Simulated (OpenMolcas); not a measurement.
## Single-point calculation of LiO

LiO (lithium oxide), multiplicity 2, computed with CASPT2/ANO-RCC-VDZP, DKH2 (OpenMolcas 26.06).

The geometry comes from this level: GFN2-xTB.

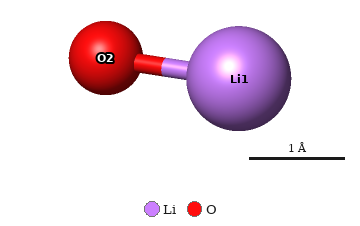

Fig. 1: The input geometry (ball-and-stick view, seen at a tilt; atoms are numbered from 1 in the order of the input). Sticks mark near contacts. Bond lengths as drawn: Li–O 1.57 Å.

## Input file
```
&GATEWAY
 Coord
 2
 bohr
 Li     0.00000000     0.00000000     0.00000000
 O      0.00000000     0.00000000     2.95893317
 Basis = ANO-RCC-VDZP
 Group = NoSym
 RICD

&SEWARD

&RASSCF
 FileOrb = $CurrDir/step2.RasOrb
 Spin = 2
 Nactel = 7 0 0
 Inactive = 2
 Ras2 = 8
 OrbListing = Nothing
 OrbAppear = Compact

&CASPT2
 Imaginary = 0.2
```

Machine: 1 thread of Intel Xeon @ 2.50GHz (Skylake/Cascade Lake), 96 GiB of memory available, shared host.

Launch command:
```bash
export MOLCAS_MEM=1860
pymolcas step3.inp > step3.log
```

## Output
```
--- Start Module: gateway ---

                                              &GATEWAY

                       available to each process: 1.9 GB of memory, 1 thread

++    Symmetry information:
      ---------------------

                    Character Table for C1

                             E
                    a        1  x, y, xy, Rz, z, xz, Ry, yz, Rx, I
--

++    Basis set information:
      ----------------------

      Basis set label: LI.ANO-RCC...3S2P1D.

      Electronic valence basis set:
      ------------------
      Associated Effective Charge   3.000000 au
      Associated Actual Charge      3.000000 au
      Nuclear Model: Point charge

      Shell  nPrim  nBasis  Cartesian Spherical Contaminant
         s      14       3        X
         p       9       2        X
         d       4       1                 X

      Basis set label: O.ANO-RCC...3S2P1D.

      Electronic valence basis set:
      ------------------
      Associated Effective Charge   8.000000 au
      Associated Actual Charge      8.000000 au
      Nuclear Model: Point charge

      Shell  nPrim  nBasis  Cartesian Spherical Contaminant
         s      14       3        X
         p       9       2        X
         d       4       1                 X
--

++    Molecular structure info:
      -------------------------

                    ************************************************
                    **** Cartesian Coordinates / bohr, angstrom ****
                    ************************************************

     Center  Label                x              y              z                     x              y              z
        1      LI1              0.000000       0.000000       0.000000              0.000000       0.000000       0.000000
        2      O2               0.000000       0.000000       2.958933              0.000000       0.000000       1.565800
--

            Nuclear Potential Energy              8.11103145 au

--- Stop Module: gateway /rc=_RC_ALL_IS_WELL_ ---

--- Start Module: seward ---

                                              &SEWARD

                       available to each process: 1.9 GB of memory, 1 thread

               SEWARD will generate:
                  Multipole Moment integrals up to order  2
                  Kinetic Energy integrals
                  Nuclear Attraction integrals (point charge)
                  One-Electron Hamiltonian integrals
                  Velocity integrals
                  Relativistic Douglas-Kroll-Hess integrals:
                    - Parametrization         : EXP
                    - DKH order of Hamiltonian: 2
                    - DKH order of Properties : 0
                         - multipole moment operators
                         - electric potential operators
                         - contact operators
                  Orbital angular momentum around (  0.0000   0.0000   2.0568 )
                  Velocity quadrupole around (  0.0000   0.0000   2.0568 )
                  Atomic mean-field integrals
                  RI decomposed two-electron repulsion integrals stored Cholesky style
                   - acCD auxiliary basis
                   - CD Threshold:   1.00E-04

                   Integrals are discarded if absolute value <: 1.00E-14
                   Integral cutoff threshold is set to       <: 1.00E-16

            Nuclear Potential Energy              8.11103145 au

      Basis set specifications :
      Symmetry species         a
      Basis functions           28

--- Stop Module: seward /rc=_RC_ALL_IS_WELL_ ---

--- Start Module: rasscf ---

                                              &RASSCF

                       available to each process: 1.9 GB of memory, 1 thread

      Header of the ONEINT file:
      --------------------------

      OrdInt status: non-squared

      Cartesian coordinates in angstrom:
      -----------------------------------------------------
      No.  Label        X            Y            Z
      -----------------------------------------------------
       1   LI1        0.00000000   0.00000000   0.00000000
       2   O2         0.00000000   0.00000000   1.56580000
      -----------------------------------------------------
      Nuclear repulsion energy =    8.11103145

++    Wave function specifications:
      -----------------------------

      Number of closed shell electrons           4
      Number of electrons in active shells       7
      Max number of holes in RAS1 space          0
      Max nr of electrons in RAS3 space          0
      Number of inactive orbitals                2
      Number of active orbitals                  8
      Number of secondary orbitals              18
      Spin quantum number                      0.5
      State symmetry                             1
--

++    Orbital specifications:
      -----------------------

      Symmetry species                           1
                                                 a
      Frozen orbitals                            0
      Inactive orbitals                          2
      Active orbitals                            8
      RAS1 orbitals                              0
      RAS2 orbitals                              8
      RAS3 orbitals                              0
      Secondary orbitals                        18
      Deleted orbitals                           0
      Number of basis functions                 28
--

++    CI expansion specifications:
      ----------------------------

      Number of CSFs                          2352
      Number of determinants                  3920
      Number of root(s) required                 1
      Root chosen for geometry opt.              1
      CI root used                               1

      highest root included in the CI            1
      max. size of the explicit Hamiltonian    200
--

++    Optimization specifications:
      ----------------------------

      RASSCF algorithm: LK RI/DF
      Maximum number of macro iterations       200
      Maximum number of SX iterations          100
      Threshold for RASSCF energy            1.000E-08
      Threshold for max MO rotation          1.000E-01
      Threshold for max BLB element          1.000E-04
      Level shift parameter                  5.000E-01
      Make Quasi-Newton update
--

      The MO-coefficients are taken from the file:
      step2.RasOrb
      Title: RASSCF average (pseudo-natural) orbitals

      Total molecular charge    0.00

      ************************************************************************************************************************
      *                                            Wave function control section                                             *
      ************************************************************************************************************************

                                         RASSCF iterations: Energy and convergence statistics
                                         ----------------------------------------------------

          iter iter root      energy       change     param      element    value   shift minimum  type update hh:mm:ss
 Nr of preliminary CI iterations:   4
        1   1   13    1   -82.44645886    0.00E+00   4.60E-02    6  23 1 -3.82E-02*  0.36   0.00    SX    NO    0:00:00
        2   3    9    1   -82.44844308   -1.98E-03* -2.27E-02    6  16 1  9.95E-03*  0.36   0.00    SX    NO    0:00:00
        3   2    9    1   -82.44883296   -3.90E-04*  1.30E-02    6  16 1  5.69E-03*  0.36   0.00    SX    NO    0:00:00
        4   4    8    1   -82.44896666   -1.34E-04*  7.93E-03    6  16 1  3.48E-03*  0.36   0.00    SX    NO    0:00:00
        5   4    8    1   -82.44901737   -5.07E-05*  1.13E-02    6  16 1  2.18E-03*  0.36   2.50    LS   YES    0:00:00
        6   4    7    1   -82.44904958   -3.22E-05* -3.31E-03    6  11 1 -9.89E-04*  0.36   1.18    QN   YES    0:00:00
        7   3    7    1   -82.44905286   -3.28E-06* -2.50E-03    6  11 1 -6.12E-04*  0.36   1.76    LS   YES    0:00:00
        8   4    7    1   -82.44905363   -7.63E-07* -1.48E-03    6  19 1  5.64E-04*  0.36   1.01    QN   YES    0:00:00
        9   4    7    1   -82.44905468   -1.05E-06* -1.27E-03    6  19 1  2.81E-04*  0.36   1.86    LS   YES    0:00:00
       10   4    7    1   -82.44905497   -2.86E-07* -3.03E-04    3  23 1 -1.04E-04*  0.36   1.00    QN   YES    0:00:00
       11   3    6    1   -82.44905504   -7.10E-08* -3.44E-04    6  16 1  5.80E-05   0.36   2.13    LS   YES    0:00:00
       12   3    6    1   -82.44905506   -2.78E-08* -2.09E-04    3  23 1  4.76E-05   0.36   1.00    QN   YES    0:00:00
       13   1    5    1   -82.44905507   -5.95E-09   6.45E-05    3  23 1  1.80E-05   0.36   1.30    QN   YES    0:00:00
      Convergence after 13 iterations
       14   2    5    1   -82.44905507   -1.86E-09   6.45E-05    6  16 1  1.23E-05   0.36   1.30    QN   YES    0:00:00

      ************************************************************************************************************************
                                                      Wave function printout:
                       occupation of active orbitals, and spin coupling of open shells (u,d: Spin up or down)
      ************************************************************************************************************************

      Note: transformation to natural orbitals
      has been made, which may change the order of the CSFs.

      printout of CI-coefficients larger than  0.05 for root  1
      energy=     -82.449055
      conf/sym  11111111     Coeff  Weight
             3  2u220000   0.97944 0.95930
            85  2u202000  -0.06086 0.00370
           166  202udu00  -0.05738 0.00329
           219  2uudu0d0   0.05552 0.00308
           269  2u020020  -0.07818 0.00611
           300  20u20ud0   0.06381 0.00407

      Natural orbitals and occupation numbers for root  1
      sym 1:   1.986030   0.990480   1.968263   1.975099   0.024082   0.011721   0.031195   0.013129

      ************************************************************************************************************************
      *                                                    Final results                                                     *
      ************************************************************************************************************************

++    Final optimization conditions:
      ------------------------------

      Average CI energy                             -82.44905507
      RASSCF energy for state  1                    -82.44905507
      Super-CI energy                                -0.00000000
      RASSCF energy change                            0.00000000
      Max change in MO coefficients               9.957E-05
      Max non-diagonal density matrix element     6.450E-05
      Maximum BLB matrix element                  1.225E-05
      (orbital pair   6,  16 in symmetry   1)
      Norm of electronic gradient            2.015E-05
--

      Final state energy(ies):
      ------------------------

::    RASSCF root number  1 Total energy:    -82.44905507
      Von Neumann Entropy (Root   1) =  0.81413

      Mulliken population analysis for root number:  1
      -----------------------------------------------

++    Molecular charges:
      ------------------

      Mulliken charges per centre
      ---------------------------

                LI1     O2
      Total    2.2147  8.7853

      N-E      0.7853 -0.7853

      Total electronic charge=   11.000000

      Total            charge=   -0.000000
--

      Expectation values of various properties for root number:  1
      -----------------------------------------------------------

++    Molecular properties:
      ---------------------

      Charge (e):
                      =   -0.0000
      Dipole Moment (debye):
      Origin of the operator (angstrom)=    0.0000    0.0000    1.0884
                   X= -1.2923E-08               Y= -4.0292E-09               Z= -6.7404E+00           Total=  6.7404E+00
      Quadrupole Moment (debye*angstrom):
      Origin of the operator (angstrom)=    0.0000    0.0000    1.0884
                  XX= -7.6607E+00              XY=  6.1574E-01              XZ=  2.1333E-07              YY= -9.5775E+00
                  YZ=  6.2649E-08              ZZ= -3.6920E+00
      In traceless form (debye*angstrom)
                  XX= -1.0259E+00              XY=  9.2360E-01              XZ=  3.1999E-07              YY= -3.9012E+00
                  YZ=  9.3974E-08              ZZ=  4.9271E+00
--

      Mulliken spin population analysis for root number:  1
      ---------------------------------------------------

++    Molecular charges:
      ------------------

      Mulliken spin population per centre
      ---------------------------

                LI1     O2
      Total    0.0264  0.9736

      Total electronic spin=    1.000000
--

      LoProp population analysis for root number:  1
      -----------------------------------------------

++    LoProp analysis:
      ----------------

++    Static properties:
      ------------------

      LoProp Charges per center

                   LI1      O2
      Nuclear      3.0000   8.0000
      Electronic  -2.1382  -8.8618

      Total        0.8618  -0.8618
--

      Natural Bond Order analysis for root number:  1

++    Natural Bond Order analysis
      ---------------------------
      Based on LoProp computed density
      -------------------------------------------------------------------------------------
      Atom A       Atom B       Bond Order
      -------------------------------------------------------------------------------------
      NBO located      0.973 non-bonded electrons on atom LI1
      NBO located      1.000 non-bonded electrons on atom O2
      NBO located      0.998 non-bonded electrons on atom O2
      NBO located      0.968 non-bonded electrons on atom O2
      The remaining    1.663 electrons are to be considered as diffuse
--

--

      Average orbitals are written to the RASORB file
      Natural orbitals for root   1 are written to the RASORB.1 file
      Spin density orbitals for root   1 are written to the SPDORB.1 file

--- Stop Module: rasscf /rc=_RC_ALL_IS_WELL_ ---
--- Module rasscf spent 1 second ---

--- Start Module: caspt2 ---

                                              &CASPT2

                       available to each process: 1.9 GB of memory, 1 thread

++    Wave function specifications:
      -----------------------------

      Number of closed shell electrons           0
      Number of electrons in active shells       7
      Max number of holes in RAS1 space          0
      Max number of electrons in RAS3 space      0
      Number of inactive orbitals                0
      Number of active orbitals                  8
      Number of secondary orbitals              18
      Spin quantum number                      0.5
      State symmetry                             1
      Number of CSFs                          2352
      Number of CASSCF root(s) available         1
      CASPT2 state passed to geometry opt.       1
      A file JOBMIX will be created
      This is a CASSCF or RASSCF reference function
--

++    Orbital specifications:
      -----------------------

      Symmetry species                           1
                                                 a
      Frozen orbitals                            2
      Inactive orbitals                          0
      Active orbitals                            8
      Secondary orbitals                        18
      Deleted orbitals                           0
      Number of basis functions                 28
--

++    CASPT2 specifications:
      ----------------------

      Type of calculation                        SS-CASPT2
      Fock operator                              state-specific
      IPEA shift                                 0.25
      Real shift                                 0.00
      Imaginary shift                            0.20
      The input orbitals will be transformed to quasi-canonical
--

--------------------------------------------------------------------------------
 Estimated memory requirements:
  POLY3 :                   517190
  RHS:                      271136
  SIGMA :                   286864
  PRPCTL:                        0
 Available workspace:    232473870

++ CASPT2 computation for group   1

********************************************************************************
 Multi-State initialization phase begins for group   1
--------------------------------------------------------------------------------
********************************************************************************
 Compute H0 matrices for state    1
--------------------------------------------------------------------------------
--------------------------------------------------------------------------------
 H0 matrices have been computed.

********************************************************************************
  CASPT2 EQUATION SOLUTION
--------------------------------------------------------------------------------

  Total nr of CASPT2 parameters:
   Before reduction:       19656
   After  reduction:       19656

 Variance of |WF0>:       0.3460015046

 The contributions to the second order correlation energy in atomic units.
-----------------------------------------------------------------------------------------------------------------------------
  IT.      VJTU        VJTI        ATVX        AIVX        VJAI        BVAT        BJAT        BJAI        TOTAL       RNORM
-----------------------------------------------------------------------------------------------------------------------------
   1     0.000000    0.000000   -0.025390    0.000000    0.000000   -0.045947    0.000000    0.000000   -0.071337    0.005573
   2     0.000000    0.000000   -0.025543    0.000000    0.000000   -0.046038    0.000000    0.000000   -0.071581    0.001249
   3     0.000000    0.000000   -0.025544    0.000000    0.000000   -0.046036    0.000000    0.000000   -0.071580    0.000283
   4     0.000000    0.000000   -0.025536    0.000000    0.000000   -0.046035    0.000000    0.000000   -0.071570    0.000055
   5     0.000000    0.000000   -0.025535    0.000000    0.000000   -0.046035    0.000000    0.000000   -0.071570    0.000015
   6     0.000000    0.000000   -0.025536    0.000000    0.000000   -0.046035    0.000000    0.000000   -0.071570    0.000003
-----------------------------------------------------------------------------------------------------------------------------

  FINAL CASPT2 RESULT:

      Reference energy:         -82.4490550727
      E2 (Non-variational):      -0.0715704602
      Shift correction:          -0.0001637833
      E2 (Variational):          -0.0717342435
      Total energy:             -82.5207893162
      Residual norm:              0.0000007017
      Reference weight:           0.98421

      Contributions to the CASPT2 correlation energy
      Active & Virtual Only:         -0.0715704602
      One Inactive Excited:           0.0000000000
      Two Inactive Excited:           0.0000000000

++ Denominators, etc.
--------------------------------------------------------------------------------------------------------------
 Report on small energy denominators, large coefficients, and large energy contributions.
CASE  SYMM ACTIVE-MIX  NON-ACTIVE INDICES          DENOMINATOR     RHS VALUE       COEFFICIENT     CONTRIBUTION
ATVX     1  Mu1.0001  Se1.011                       0.10152348     -0.00000000      0.00000000     -0.00000000
ATVX     1  Mu1.0001  Se1.012                       0.21717614     -0.00049303      0.00148269     -0.00000073
ATVX     1  Mu1.0001  Se1.013                       0.23744172     -0.00000000      0.00000000     -0.00000000
ATVX     1  Mu1.0011  Se1.024                       3.50759408     -0.12120374      0.03439871     -0.00416925
ATVX     1  Mu1.0029  Se1.025                       3.79281921      0.09811852     -0.02580729     -0.00253217
BVATM    1  Mu1.0001  Se1.025 Se1.024               5.18078234      0.14387656     -0.02771838     -0.00398803
BVATM    1  Mu1.0003  Se1.027 Se1.023               5.43475653      0.14943655     -0.02742010     -0.00409756
--

   (Skipping property calculation,
    use PROP keyword to activate)
--

  Total CASPT2 energies:
::    CASPT2 Root  1     Total energy:    -82.52078932

  A NEW JOBIPH FILE NAMED 'JOBMIX' IS PREPARED.
********************************************************************************
--- Stop Module: caspt2 /rc=_RC_ALL_IS_WELL_ ---

.##################.
.# Happy landing! #.
.##################.

    Timing: Wall=3.95 User=3.55 System=0.38
```

## Key numbers

- outcome: converged
- total energy: −82.520789 hartree
- CASSCF energy: −82.449055 hartree
- basis functions: 28
- wall time: 4.2 s
- peak memory: 0.085 GiB
